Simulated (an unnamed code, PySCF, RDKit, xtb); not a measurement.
# LiMgGeNH: a search for the lowest isomer

Only the formula LiMgGeNH is given (odd number of electrons). Aim: find the structure of lowest free energy at 600 K, then its properties.

The funnel: GFN2-xTB relaxations, single points with a density functional, relaxations at r2SCAN-D4/def2-SVP, harmonic vibrations, and a last energy at a higher level. All values are calculated.

5 further runs of the same task are left out: 1 that didn't finish, 4 set aside as unsound or not needed.

## (1) Possible bonding patterns

A program enumerates the bonding patterns with one Lewis structure each (two rings at most, one unusual centre or charged pair), with their diastereomers. O–O, O–halogen and N–halogen bonds and N–N–N chains are not drawn. That gives 48 candidates.

c015 [Li][N+]1=[Ge][MgH-]1; c019 [Li][MgH-][Ge+]=[N]; c053 [Li][Mg][GeH]=[N]; c063 [Li]/[N]=[Ge]/[MgH]; c075 [Li]/[NH+]=[Ge-]\[Mg]; c088 [Li]/[Ge]=[N]/[MgH]; c095 [NH]=[Ge+][Li-][Mg]; c115 [LiH-][N+]1=[Ge][Mg]1; c118 [LiH-][Ge+]1[N][Mg]1; c137 [Li][MgH-][N+]#[Ge]; c194 [Li]/[GeH]=[N]\[Mg]; c197 [Li]/[N]=[GeH]\[Mg]; c202 [Li][N+]([Mg])=[GeH-]; c227 [Li][Ge][Mg][NH]; c242 [MgH][N+]1=[Ge][Li-]1; c257 [NH][Ge+]1[Li-][Mg]1; c266 [Li]/[Ge-]=[NH+]/[Mg]; c310 [Li]/[Ge]=[N]\[MgH]; c331 [Li-]1[Mg][N][GeH+]1; c356 [Li][N@]1[Mg][GeH]1; c362 [Li][Mg-]1[NH+]=[Ge]1; c392 [MgH][Li-][N+]#[Ge]; c431 [Mg][Li-][N+]#[GeH]; c452 [Li-]1[N@@H+]2[Mg][Ge]12; c458 [Li]/[Ge-]=[NH+]\[Mg]; c467 [Li][Ge](=[N])[MgH]; c480 [Li][Ge]1[NH][Mg]1; c522 [Li][Ge](=[NH])[Mg]; c548 [Li][Ge+]1[N][MgH-]1; c555 [N]=[Ge+][Li-][MgH]; c586 [LiH-][N+]#[Ge][Mg]; c592 [Li-]1[N][Mg][GeH+]1; c629 [Li]/[N]=[Ge]\[MgH]; c676 [Li][Ge@@H]1[N][Mg]1; c710 [GeH]=[N+]1[Li-][Mg]1; c713 [LiH-]/[Ge+]=[N]\[Mg]; c739 [Mg][N+]1=[GeH][Li-]1; c742 [Li][Mg][Ge]=[NH]; c777 [MgH][Ge+]1[Li-][N]1; c788 [Li]/[GeH]=[N]/[Mg]; and 8 more.

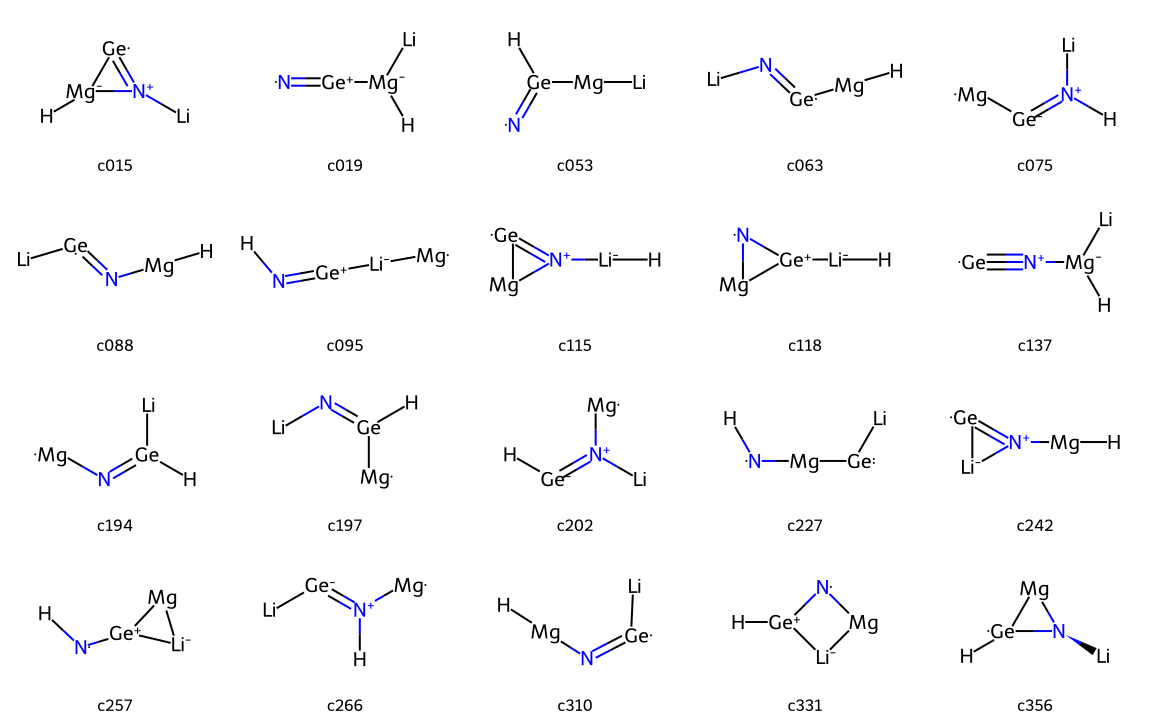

Structural formulas of the candidates (the first 20).

Candidates are built by distance geometry, with a force field where one applies, in up to four conformers (letters a to d). 10 starts with atoms placed at random are added, to find patterns that the rules miss.

## (2) Search with GFN2-xTB

All 62 starts are relaxed the same way. One of them, c137a (enumerated, embedded by distance geometry and UFF), in full:

The input, start.xyz:

```xyz
5
c137a
Ge    -3.182773     0.259751     2.117627
Li    -0.869339     4.874742    -0.224722
Mg    -1.144274     2.112412    -0.415597
N     -2.380302     1.152068     0.883472
H     -0.240666     1.237211    -1.623892
```

Started as:

```sh
$ xtb start.xyz --gfn 2 --opt --uhf 1
```

The program printed, shortened:

```text
* xtb version 6.7.1
[...]
          :  # basis functions                  29          :
[...]
          :  # electrons                        13          :
[...]
          :  Hamiltonian                  GFN2-xTB          :
[...]
          :  net charge                          0          :
          :  unpaired electrons                  1          :
[...]
   *** convergence criteria satisfied after 26 iterations ***
[...]
   *** GEOMETRY OPTIMIZATION CONVERGED AFTER 21 ITERATIONS ***
[...]
   *** convergence criteria satisfied after 3 iterations ***
[...]
         ::                     SUMMARY                     ::
         :::::::::::::::::::::::::::::::::::::::::::::::::::::
         :: total energy              -6.170281594281 Eh    ::
         :: gradient norm              0.000176516738 Eh/a0 ::
         :: HOMO-LUMO gap              1.477413937624 eV    ::
         ::.................................................::
         :: SCC energy                -6.209885472888 Eh    ::
         :: -> isotropic ES            0.070296443344 Eh    ::
         :: -> anisotropic ES          0.004382973398 Eh    ::
         :: -> anisotropic XC         -0.000902025324 Eh    ::
         :: -> dispersion             -0.003543401602 Eh    ::
         :: repulsion energy           0.039603878608 Eh    ::
         :: add. restraining           0.000000000000 Eh    ::
         :: total charge              -0.000000000000 e     ::
         :::::::::::::::::::::::::::::::::::::::::::::::::::::
[...]
         7        1.0000           -0.2436271              -6.6294 (HOMO)
         8                         -0.1893331              -5.1520 (LUMO)
[...]
     #   Z          covCN         q      C6AA      α(0)
     1  32          1.133     0.197   280.945    35.804
     2   3          1.745     0.385    36.619    18.302
     3  12          2.671     0.318   108.760    24.314
     4   7          2.282    -0.608    37.285     9.064
     5   1          0.829    -0.292    21.431     7.261
[...]
     #   Z sym  total        # sym  WBO       # sym  WBO       # sym  WBO
 ---------------------------------------------------------------------------
     1  32      2.523 --     4      2.374     3      0.101
     2   3      0.901 --     3      0.456     4      0.343
     3  12      1.802 --     5      0.787     4      0.459     2      0.456
                             1      0.101
     4   7      3.224 --     1      2.374     3      0.459     2      0.343
     5   1      0.901 --     3      0.787
 ---------------------------------------------------------------------------
[...]
molecular dipole:
                 x           y           z       tot (Debye)
 q only:       -0.287       1.601       0.601
   full:       -0.710       1.392       1.120       4.886
molecular quadrupole (traceless):
[...]
          | TOTAL ENERGY               -6.170281594281 Eh   |
          | GRADIENT NORM               0.000176516738 Eh/α |
          | HOMO-LUMO GAP               1.477413937624 eV   |
           -------------------------------------------------
[...]
```

## (3) Distinct minima at GFN2-xTB

60 of the 62 relaxations converged; 52 ended on a minimum already found. 8 distinct structures remain:

| label | start | SMILES after | spin | energy (kcal/mol) | note |
| --- | --- | --- | --- | --- | --- |
| c846a | drawn and random | [LiH][N]([Mg])[Ge] ‡ | doublet | 0.0 | bonds changed |
| c905a | drawn and random | [Li][N]([MgH])[Ge] ‡ | doublet | 17.5 | bonds changed |
| c362a | drawn | [Li]1[NH][Ge][Mg]1 ‡ | doublet | 39.8 | bonds changed |
| c431a | drawn | [Li]1[Mg][NH][Ge]1 ‡ | doublet | 41.0 | bonds changed |
| c480b | drawn | [Li]1[NH][Ge][Mg]1 ‡ | doublet | 42.9 | bonds changed |
| c266a | drawn | [Mg][N]1[H][Li][Ge]1 ‡ | doublet | 55.3 | bonds changed |
| c522a | drawn | [Li][H][N]([Mg])[Ge] ‡ | doublet | 55.6 | bonds changed |
| c853a | drawn | [Li][Mg][N][GeH] ‡ | doublet | 64.2 |  |

‡ marks the bonded skeleton alone, with all bonds drawn single: no Lewis structure was assigned that passes a check against the bond lengths.

GFN2-xTB has no spin polarisation, so it can't rank spin states and is rough for open shells.

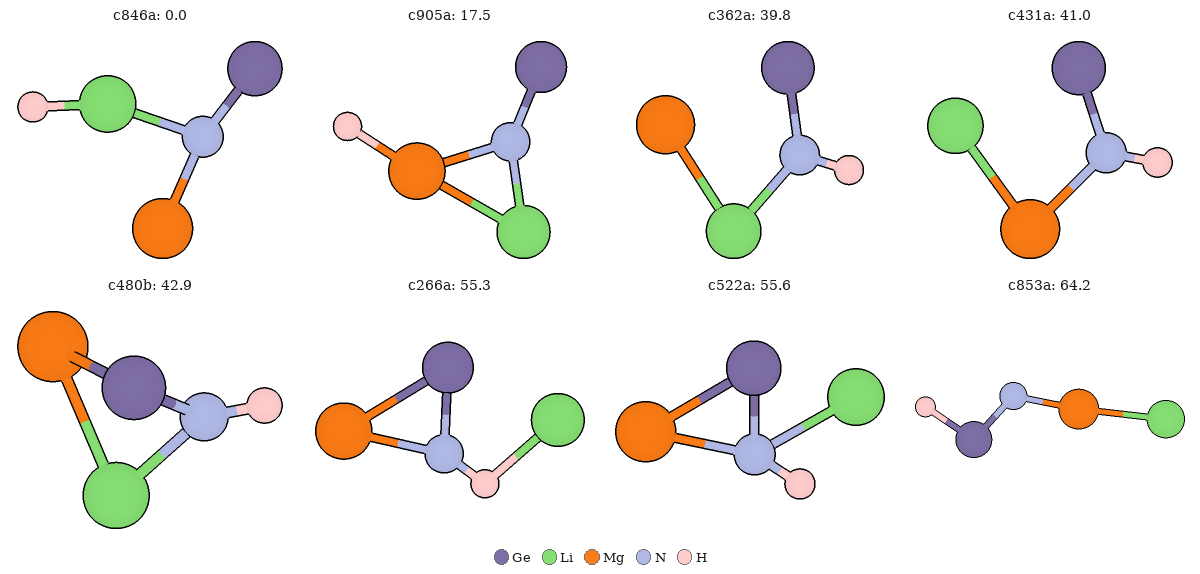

The 8 lowest minima that did not fall apart, with their GFN2-xTB energies in kcal/mol.

## (4) Single points on the low minima

A choice of the minima (the low ones first, few conformers of a pattern, up to a cap) and the lowest that fell apart get a single point at r2SCAN-D4/def2-SVP on the tight-binding geometry, and one at HF/STO-3G for comparison. The first, c846a:

The input, input.yaml:

```yaml
crystal:
  periodic: [false, false, false]
  atoms:
    - {symbol: Ge, position_ang: [0.389020, 3.029698, 1.829244]}
    - {symbol: Li, position_ang: [-1.086324, 0.609324, 1.199852]}
    - {symbol: Mg, position_ang: [1.464257, -0.299533, 1.158560]}
    - {symbol: "N", position_ang: [0.672891, 1.440864, 1.496833]}
    - {symbol: H, position_ang: [-2.050026, -0.421771, 0.908977]}
basis:
  gaussian:
    orbitals: def2-SVP
magnetization:
  spin_polarized: true
  initial_magnetization: 1
hamiltonian:
  xc: {name: r2SCAN}
  dispersion: d4
scf:
  lower_state_search: "off"
```

Started as:

```sh
$ dft run input.yaml --threads 1 --pin off --max-ram 2610MiB --events-out events.jsonl --progress --plain --runs-dir runs
```

The program printed, shortened:

```text
Warning: RAYON_NUM_THREADS=1 ignored (pool sized by the plan → 1); use --threads N
Functional definition: r2SCAN
  name "r2SCAN"
[...]
896 factors; their error is unknown
[...]
mean field -63660.30922756 eV, -2339.4732136053 hartree, gradient 3.7e-6 eV, S^2 0.753612; 0 other end points of the search recorded, 0 dependent functions left out
reference -63660.30925856 eV, -2339.4732147447 hartree; 28, 27 occupied and 50, 51 virtual orbitals, 896 factors
Total energy: -63660.33401920 eV, -2339.4741246814 hartree
Checks for a lower state left out: stability, starts, cluster_reference, orbital_swaps, neighbouring_geometries, increment
```

Run time: 5.7 s. Hardware: 1 thread of Arm Neoverse V2, shared host.

Relative energies in kcal/mol, each column from its lowest structure that stays in one piece:

| label | SMILES | spin | GFN2-xTB | HF/STO-3G | r2SCAN-D4/def2-SVP |
| --- | --- | --- | --- | --- | --- |
| c905a | [Li][N]([MgH])[Ge] ‡ | doublet | 17.5 | 0.0 | 0.0 |
| c362a | [Li]1[NH][Ge][Mg]1 ‡ | doublet | 39.8 | 22.3 | 5.7 |
| c431a | [Li]1[Mg][NH][Ge]1 ‡ | doublet | 41.0 | 6.1 | 9.9 |
| c846a | [LiH][N]([Mg])[Ge] ‡ | doublet | 0.0 | 13.0 | 22.1 |

‡ marks the bonded skeleton alone, with all bonds drawn single: no Lewis structure was assigned that passes a check against the bond lengths.

## (5) Refinement at r2SCAN-D4/def2-SVP

3 candidates are relaxed at r2SCAN-D4/def2-SVP (chosen among the lowest in one piece). The first, c905a:

The input, input.yaml:

```yaml
crystal:
  periodic: [false, false, false]
  atoms:
    - {symbol: Ge, position_ang: [0.278092, -1.734352, 0.897606]}
    - {symbol: Li, position_ang: [-2.225311, -3.640499, -0.305920]}
    - {symbol: Mg, position_ang: [-0.940728, -2.407592, -2.158676]}
    - {symbol: N, position_ang: [-0.785880, -2.492878, -0.106089]}
    - {symbol: H, position_ang: [-0.025767, -1.546430, -3.338272]}
basis:
  gaussian: {orbitals: def2-SVP}
magnetization: {spin_polarized: true, initial_magnetization: 1}
hamiltonian: {xc: {name: r2SCAN}, dispersion: d4}
relax: {f_tol: 0.003}
```

Started as:

```sh
$ dft run input.yaml --threads 1 --pin off --max-ram 2610MiB --events-out events.jsonl --progress --plain --runs-dir runs
```

The program printed, shortened:

```text
Warning: RAYON_NUM_THREADS=1 ignored (pool sized by the plan → 1); use --threads N
[...]
Functional definition: r2SCAN
  name "r2SCAN"
[...]
896 factors; their error is unknown
[...]
mean field -63661.26329586 eV, -2339.5082749686 hartree, gradient 3.6e-5 eV, S^2 0.752251; 2 other end points of the search recorded, 0 dependent functions left out
[...]
reference -63661.26332774 eV, -2339.5082761403 hartree; 28, 27 occupied and 50, 51 virtual orbitals, 896 factors
relax step   1: F+E_penalty+E_count = -63661.29074059 eV  Δ(F+E_penalty+E_count) = +0.000e0 eV  max|allowed force component| = 1.192e0 eV/Å  Δτ_max = 0.0000 Å  (65 SCF iters, accepted)
[...]
relax step   3: F+E_penalty+E_count = -63661.37234054 eV  Δ(F+E_penalty+E_count) = -1.081e-2 eV  max|allowed force component| = 1.056e-1 eV/Å  Δτ_max = 0.0306 Å  (40 SCF iters, accepted)
[...]
relax step   9: F+E_penalty+E_count = -63661.38180998 eV  Δ(F+E_penalty+E_count) = -6.427e-6 eV  max|allowed force component| = 4.798e-4 eV/Å  Δτ_max = 0.0010 Å  (31 SCF iters, accepted)
896 factors; their error is unknown
[...]
mean field -63661.35428854 eV, -2339.5116188881 hartree, gradient 3.2e-5 eV, S^2 0.754034; 3 other end points of the search recorded, 0 dependent functions left out
[...]
reference -63661.35432240 eV, -2339.5116201325 hartree; 28, 27 occupied and 50, 51 virtual orbitals, 896 factors
Total energy: -63661.38184385 eV, -2339.5126315269 hartree
Atom 0 at     0.323467    -1.677535     0.705194 Å, force     0.000078     0.000071    -0.000061 eV/Å
Atom 1 at    -2.310854    -3.721538    -0.185876 Å, force    -0.000336    -0.000278     0.000069 eV/Å
Atom 2 at    -0.896107    -2.372142    -2.160360 Å, force    -0.000017    -0.000062     0.000476 eV/Å
Atom 3 at    -0.881494    -2.572953    -0.087590 Å, force     0.000178     0.000190    -0.000480 eV/Å
Atom 4 at     0.065395    -1.477583    -3.282719 Å, force     0.000097     0.000079    -0.000004 eV/Å
Dipole moment:    -0.510605    -0.503334     0.871648 e Å
```

Wall time 99 s (1 thread of Arm Neoverse V2, shared host).

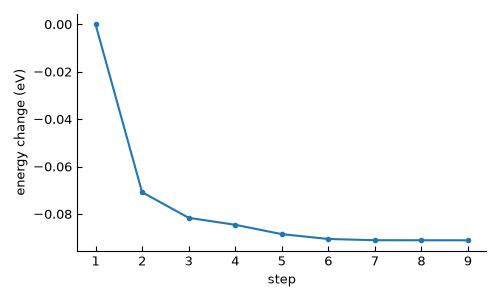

Energy along the run, all evaluated steps.

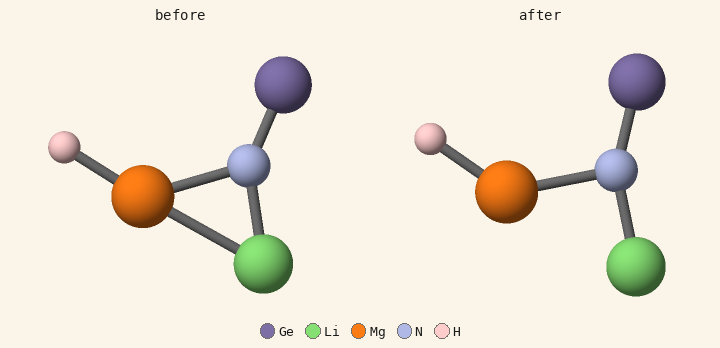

Before and after, at one scale.

After the run. Bond lengths: Ge1–N4 1.698 Å, Li2–N4 1.836 Å, Mg3–N4 2.083 Å, Mg3–H5 1.728 Å. Angles: Ge1–N4–Li2 155.1°, Ge1–N4–Mg3 114.8°, Li2–N4–Mg3 90.1°, N4–Mg3–H5 133.8°.

## (6) The relaxed candidates

| label | spin | r2SCAN-D4/def2-SVP (kcal/mol) | r2SCAN-D4/def2-SVP, relaxed (kcal/mol) | time |
| --- | --- | --- | --- | --- |
| c905a | doublet | 0.0 | 0.0 | 99 s |
| c362a | doublet | 5.7 | 0.1 | 3.7 min |
| c431a | doublet | 9.9 | 1.3 | 2.2 min |

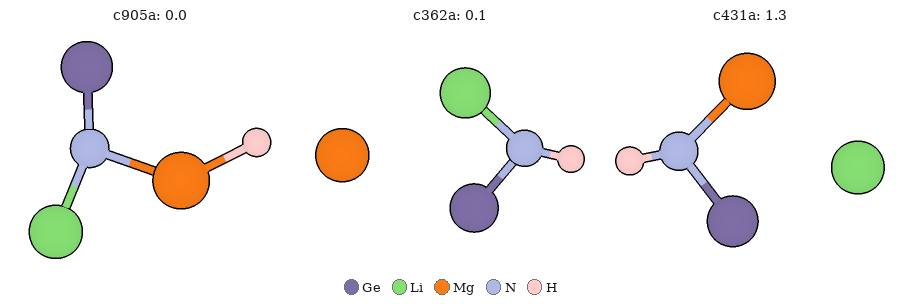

The relaxed structures, with energies at r2SCAN-D4/def2-SVP in kcal/mol.

## (7) Vibrations and thermal terms

The lowest few in one piece go on as finalists. Harmonic vibrations at r2SCAN-D4/def2-SVP test each finalist and give the zero-point energy and the thermal terms. The first, c905a:

The input, input.yaml:

```yaml
crystal:
  periodic: [false, false, false]
  atoms:
    - symbol: Ge
      position_ang: [0.323467, -1.677535, 0.705194]
    - symbol: Li
      position_ang: [-2.310854, -3.721538, -0.185876]
    - symbol: Mg
      position_ang: [-0.896107, -2.372142, -2.160360]
    - symbol: "N"
      position_ang: [-0.881494, -2.572953, -0.087590]
    - symbol: H
      position_ang: [0.065395, -1.477583, -3.282719]
basis:
  gaussian: {orbitals: def2-SVP}
magnetization: {spin_polarized: true, initial_magnetization: 1}
hamiltonian: {xc: {name: r2SCAN}, dispersion: d4}
scf: {lower_state_search: "off"}
phonons: {}
```

Started as:

```sh
$ dft run input.yaml --threads 1 --pin off --max-ram 2610MiB --events-out events.jsonl --progress --plain --runs-dir runs
```

The program printed, shortened:

```text
Warning: RAYON_NUM_THREADS=1 ignored (pool sized by the plan → 1); use --threads N
Functional definition: r2SCAN
  name "r2SCAN"
[...]
896 factors; their error is unknown
[...]
mean field -63661.35427734 eV, -2339.5116184764 hartree, gradient 2.2e-6 eV, S^2 0.754034; 0 other end points of the search recorded, 0 dependent functions left out
[...]
reference -63661.35431120 eV, -2339.5116197209 hartree; 28, 27 occupied and 50, 51 virtual orbitals, 896 factors
[...]
896 factors; their error is unknown
[...]
mean field -63661.35421783 eV, -2339.5116162895 hartree, gradient 1.8e-6 eV, S^2 0.754076; 0 other end points of the search recorded, 0 dependent functions left out
[...]
reference -63661.35425170 eV, -2339.5116175341 hartree; 28, 27 occupied and 50, 51 virtual orbitals, 896 factors
[...]
896 factors; their error is unknown
[...]
mean field -63661.35427457 eV, -2339.5116183748 hartree, gradient 2.0e-6 eV, S^2 0.754040; 0 other end points of the search recorded, 0 dependent functions left out
[...]
reference -63661.35430844 eV, -2339.5116196194 hartree; 28, 27 occupied and 50, 51 virtual orbitals, 896 factors
Total energy: -63661.38183265 eV, -2339.5126311153 hartree
Atom 0 at     0.323467    -1.677535     0.705194 Å, force     0.000109     0.000109    -0.000185 eV/Å
Atom 1 at    -2.310854    -3.721538    -0.185876 Å, force    -0.000250    -0.000202     0.000008 eV/Å
Atom 2 at    -0.896107    -2.372142    -2.160360 Å, force    -0.000020    -0.000090     0.000724 eV/Å
Atom 3 at    -0.881494    -2.572953    -0.087590 Å, force     0.000043     0.000090    -0.000568 eV/Å
Atom 4 at     0.065395    -1.477583    -3.282719 Å, force     0.000118     0.000093     0.000021 eV/Å
Dipole moment:    -0.510609    -0.503338     0.871655 e Å
Vibrations: 86.94 129.51 237.49 272.57 298.97 421.26 561.76 958.79 1519.38 cm⁻¹, zero-point energy 0.278138 eV
Checks for a lower state left out: stability, starts, cluster_reference, orbital_swaps, neighbouring_geometries, increment
```

Run time: 2.1 min. Hardware: 1 thread of Arm Neoverse V2, shared host.

## (8) Zero-point energy and free-energy terms

At 600 K and 1 atm, ideal gas, rigid rotor and harmonic oscillator:

| label | SMILES | spin | point group | lowest mode (cm⁻¹) | zero-point (kcal/mol) | G − E (kcal/mol) |
| --- | --- | --- | --- | --- | --- | --- |
| c905a | [Li][N]([MgH])[Ge] ‡ | doublet | Cs | 87 | 6.4 | -40.3 |
| c362a | [Li]1[NH][Ge][Mg]1 ‡ | doublet | Cs | 96 | 10.0 | -36.6 |
| c431a | [Li]1[Mg][NH][Ge]1 ‡ | doublet | Cs | 129 | 10.1 | -35.0 |

‡ marks the bonded skeleton alone, with all bonds drawn single: no Lewis structure was assigned that passes a check against the bond lengths.

## (9) Energies at the top level

Single points at CCSD(T)/def2-SVP + MP2/def2-TZVPP - MP2/def2-SVP on the refined geometries decide the order.

c905a, CCSD(T)/def2-SVP:

The input, input.yaml:

```yaml
crystal:
  periodic: [false, false, false]
  atoms:
    - {symbol: Ge, position_ang: [0.323467, -1.677535, 0.705194]}
    - {symbol: Li, position_ang: [-2.310854, -3.721538, -0.185876]}
    - {symbol: Mg, position_ang: [-0.896107, -2.372142, -2.160360]}
    - {symbol: "N", position_ang: [-0.881494, -2.572953, -0.087590]}
    - {symbol: H, position_ang: [0.065395, -1.477583, -3.282719]}
basis:
  gaussian:
    orbitals: def2-SVP
magnetization:
  spin_polarized: true
  initial_magnetization: 1
correlation:
  method: ccsd_t
  frozen_orbitals: {Li: 0, Mg: 1, "N": 1, H: 0, Ge: 9}
scf:
  omitted_lower_state_checks: [cluster_reference]
```

Started as:

```sh
$ dft run input.yaml --threads 1 --pin off --max-ram 2610MiB --events-out events.jsonl --progress --plain --runs-dir runs
```

The program printed, shortened:

```text
Warning: RAYON_NUM_THREADS=1 ignored (pool sized by the plan → 1); use --threads N
Functional definition: HF
  name "HF"
[...]
781 factors; integrals over basis functions are off by at most 6.9e-4 eV
[...]
mean field -63595.04930549 eV, -2337.0749557041 hartree, gradient 1.2e-6 eV, S^2 0.755896; 6 other end points of the search recorded, 0 dependent functions left out
11 core orbitals not correlated: weight in the atoms' cores, before any rotation towards them, 1.000 or more for the frozen orbitals, at most 0.000 for the correlated occupied ones
reference -63595.04930549 eV, -2337.0749557041 hartree; 17, 16 occupied and 50, 51 virtual orbitals, 781 factors
second order -11.80006747 eV of doubles, -0.00000000 eV of singles
cycle   1  -11.14072265 eV  change    6.6e-1 eV  update   1.5e-1
[...]
cycle  12  -11.82669952 eV  change    3.2e-5 eV  update   3.3e-5
perturbative correction -0.53637317 eV, -0.0197113506 hartree
Total energy: -63607.41237818 eV, -2337.5292902456 hartree
Checks for a lower state left out: cluster_reference
```

Wall time 25 s (1 thread of Arm Neoverse V2, shared host); peak memory 0.47 GiB.

## (10) c905a at MP2/def2-TZVPP

The input, input.yaml:

```yaml
crystal:
  periodic: [false, false, false]
  atoms:
    - symbol: Ge
      position_ang: [0.323467, -1.677535, 0.705194]
    - symbol: Li
      position_ang: [-2.310854, -3.721538, -0.185876]
    - symbol: Mg
      position_ang: [-0.896107, -2.372142, -2.160360]
    - symbol: N
      position_ang: [-0.881494, -2.572953, -0.087590]
    - symbol: H
      position_ang: [0.065395, -1.477583, -3.282719]
basis:
  gaussian:
    orbitals: def2-TZVPP
magnetization:
  spin_polarized: true
  initial_magnetization: 1
correlation:
  method: mp2
  frozen_orbitals: {Li: 0, Mg: 1, "N": 1, H: 0, Ge: 9}
```

Started as:

```sh
$ dft run input.yaml --threads 1 --pin off --max-ram 2610MiB --events-out events.jsonl --progress --plain --runs-dir runs
```

The program printed, shortened:

```text
Warning: RAYON_NUM_THREADS=1 ignored (pool sized by the plan → 1); use --threads N
Functional definition: HF
  name "HF"
[...]
1020 factors; integrals over basis functions are off by at most 7.9e-4 eV
[...]
mean field -63606.12538159 eV, -2337.4819939932 hartree, gradient 2.8e-6 eV, S^2 0.753815; 8 other end points of the search recorded, 0 dependent functions left out
11 core orbitals not correlated: weight in the atoms' cores, before any rotation towards them, 1.000 or more for the frozen orbitals, at most 0.000 for the correlated occupied ones
reference -63606.12538159 eV, -2337.4819939932 hartree; 17, 16 occupied and 116, 117 virtual orbitals, 1020 factors
second order -18.54470950 eV of doubles, -0.00000000 eV of singles
Total energy: -63624.67009109 eV, -2338.1634994972 hartree
```

Wall time 27 s (1 thread of Arm Neoverse V2, shared host).

(Continued in part 2 of 2.)
